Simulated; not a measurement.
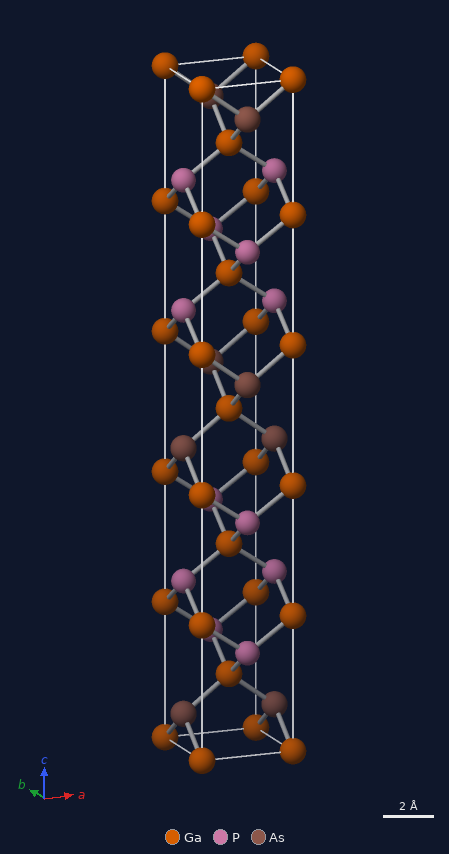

An orthographic ball-and-stick view of the structure, slightly off an axis. Thin lines show the conventional unit cell, with boundary atoms drawn in all their periodic places.

Ga$_{5}$As$_{2}$P$_{3}$, space group I-4m2 (No. 119), a = 3.958 Å, b = 3.958 Å, c = 28.028 Å, α = 90.00°, β = 90.00°, γ = 90.00°. Its origin is a structure type filled with these elements by a generator (whether the compound takes this form wasn't checked). Earlier steps of the study, as a rule a relaxation of our own, may have changed the cell and positions, so they can lie some per cent off the listed ones. It was run through an electronic-structure code as a DFT input.

This one geometry was computed with an electronic-structure code (DFT, plane waves, PAW) at three levels of theory: PBE, r2SCAN and LDA.

Question: Which level gives the highest pressure at this volume, and what does that say about its equilibrium volume?

Answer: Highest: PBE (0.0 GPa), which points to the largest equilibrium volume. Lowest, with the smallest volume: LDA (-4.8 GPa). Levels within 0.5 GPa of each other can't be told apart.

Question: How does the band gap change with the level of theory?

Answer: LDA: a gap of 0.71 eV, direct; PBE: a gap of 0.93 eV, direct; r2SCAN: a gap of 1.42 eV, direct.

Question: Collect the results in a table.

Answer:
| level | cutoff (eV) | k-mesh of the run's cell | gap (eV) | pressure (GPa) |
| --- | --- | --- | --- | --- |
| PBE | 420 | 10×10×10 | 0.93 | 0.0 |
| r2SCAN | 500 | 10×10×10 | 1.42 | -2.6 |
| LDA | 420 | 10×10×10 | 0.71 | -4.8 |

Gaps are taken on the k-mesh, the band path or extra points of each run.

Wall time of the runs with 10 atoms in the input: PBE single point, 6.3 min; LDA single point, 7.5 min; r2SCAN single point, 12 min. They ran on 4 threads of Intel Xeon at 2.5 GHz (Skylake/Cascade Lake). Launch command: `dft run input.yaml --threads 4 --pin off --max-ram 8192MiB --backend cpu --events-out ev --progress --plain --runs-dir out`. This isn't a like-for-like benchmark. The hosts were shared, and the program was a development build.
